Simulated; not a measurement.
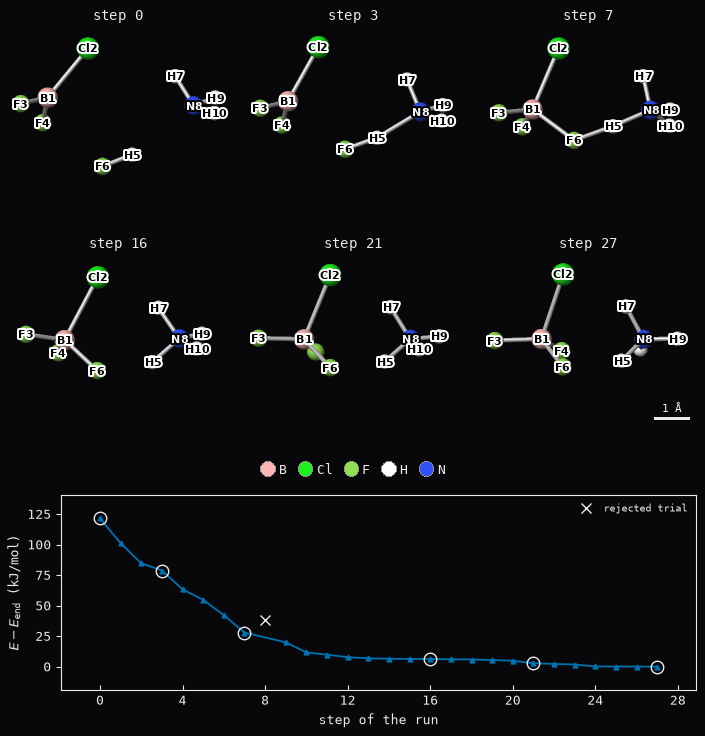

Frames of a relaxation of BNH4ClF3, marked on the history of the run. A ball-and-stick model, seen at a tilt.

The run was meant to prepare an end point of a later path (reaction) calculation, from a guessed geometry; whether the relaxed structure still is that end point isn't judged here.

Theory: RKS B3LYP/def2-SVP. (no spin polarisation; force threshold 0.03 eV/Å; at most 50 steps)

Question: Describe the path.

Answer: Over 26 accepted moves (27 points after the start) the energy falls by 121.4 kJ/mol. Largest force component: 1.6 eV/Å at the start, 0.013 eV/Å at the end. The line search rejected the trial step at point 8 of the run, counted from 0. The largest move after the best rigid fit is that of F4, 1.41 Å. Largest moves by element: F 1.41 Å, H 1.31 Å, B 0.83 Å, Cl 0.68 Å, N 0.61 Å. Some distances before and after: B1–F6 2.703 → 1.420 Å, H5–N8 2.301 → 1.046 Å, H5–F6 0.917 → 1.734 Å, Cl2–H7 2.632 → 2.036 Å. New bonds form: B1–F6 (2.70 → 1.42 Å), H5–N8 (2.30 → 1.05 Å). Bonds break: H5–F6 (0.92 → 1.73 Å). Bond angles that change, for instance: Cl2–B1–F4 119.0° → 105.2°, Cl2–B1–F3 119.0° → 109.7°, H7–N8–H9 107.4° → 114.3°. The run took 69 s on 2 threads of Intel(R) Xeon(R) Platinum 8488C (Sapphire Rapids), on a shared host, peak memory 0.26 GiB. From step 0 to 3: H5 moves most (0.58 Å), energy −42.6 kJ/mol. From step 3 to 7: B1 moves most (0.38 Å), energy −50.8 kJ/mol. From step 7 to 16: H7 moves most (0.45 Å), energy −21.8 kJ/mol. From step 16 to 21: F4 moves most (0.64 Å), energy −3.41 kJ/mol. From step 21 to 27: H10 moves most (0.40 Å), energy −2.79 kJ/mol.

```json
{"step": "0", "E − E(0), kJ/mol": "0.00", "largest force component, eV/Å": "1.5729", "note": ""}
{"step": "1", "E − E(0), kJ/mol": "-20.40", "largest force component, eV/Å": "1.0142", "note": ""}
{"step": "2", "E − E(0), kJ/mol": "-36.72", "largest force component, eV/Å": "0.5938", "note": ""}
{"step": "3", "E − E(0), kJ/mol": "-42.65", "largest force component, eV/Å": "1.4564", "note": ""}
{"step": "4", "E − E(0), kJ/mol": "-58.08", "largest force component, eV/Å": "0.7635", "note": ""}
{"step": "5", "E − E(0), kJ/mol": "-66.70", "largest force component, eV/Å": "1.0638", "note": ""}
{"step": "6", "E − E(0), kJ/mol": "-79.26", "largest force component, eV/Å": "0.8300", "note": ""}
{"step": "7", "E − E(0), kJ/mol": "-93.45", "largest force component, eV/Å": "1.1469", "note": ""}
{"step": "8", "E − E(0), kJ/mol": "-83.33", "largest force component, eV/Å": "3.9287", "note": "rejected"}
{"step": "9", "E − E(0), kJ/mol": "-101.55", "largest force component, eV/Å": "0.8560", "note": ""}
{"step": "10", "E − E(0), kJ/mol": "-109.75", "largest force component, eV/Å": "0.3673", "note": ""}
{"step": "11", "E − E(0), kJ/mol": "-111.66", "largest force component, eV/Å": "0.5750", "note": ""}
{"step": "12", "E − E(0), kJ/mol": "-113.67", "largest force component, eV/Å": "0.2137", "note": ""}
{"step": "13", "E − E(0), kJ/mol": "-114.55", "largest force component, eV/Å": "0.2415", "note": ""}
{"step": "14", "E − E(0), kJ/mol": "-114.98", "largest force component, eV/Å": "0.1762", "note": ""}
{"step": "15", "E − E(0), kJ/mol": "-115.11", "largest force component, eV/Å": "0.0489", "note": ""}
{"step": "16", "E − E(0), kJ/mol": "-115.20", "largest force component, eV/Å": "0.0320", "note": ""}
{"step": "17", "E − E(0), kJ/mol": "-115.39", "largest force component, eV/Å": "0.1531", "note": ""}
{"step": "18", "E − E(0), kJ/mol": "-115.58", "largest force component, eV/Å": "0.1377", "note": ""}
{"step": "19", "E − E(0), kJ/mol": "-115.98", "largest force component, eV/Å": "0.4048", "note": ""}
{"step": "20", "E − E(0), kJ/mol": "-116.60", "largest force component, eV/Å": "0.4049", "note": ""}
{"step": "21", "E − E(0), kJ/mol": "-118.61", "largest force component, eV/Å": "0.0838", "note": ""}
{"step": "22", "E − E(0), kJ/mol": "-119.21", "largest force component, eV/Å": "0.0784", "note": ""}
{"step": "23", "E − E(0), kJ/mol": "-119.69", "largest force component, eV/Å": "0.5429", "note": ""}
{"step": "24", "E − E(0), kJ/mol": "-121.25", "largest force component, eV/Å": "0.1279", "note": ""}
{"step": "25", "E − E(0), kJ/mol": "-121.36", "largest force component, eV/Å": "0.0799", "note": ""}
{"step": "26", "E − E(0), kJ/mol": "-121.36", "largest force component, eV/Å": "0.0357", "note": ""}
{"step": "27", "E − E(0), kJ/mol": "-121.40", "largest force component, eV/Å": "0.0128", "note": ""}
```
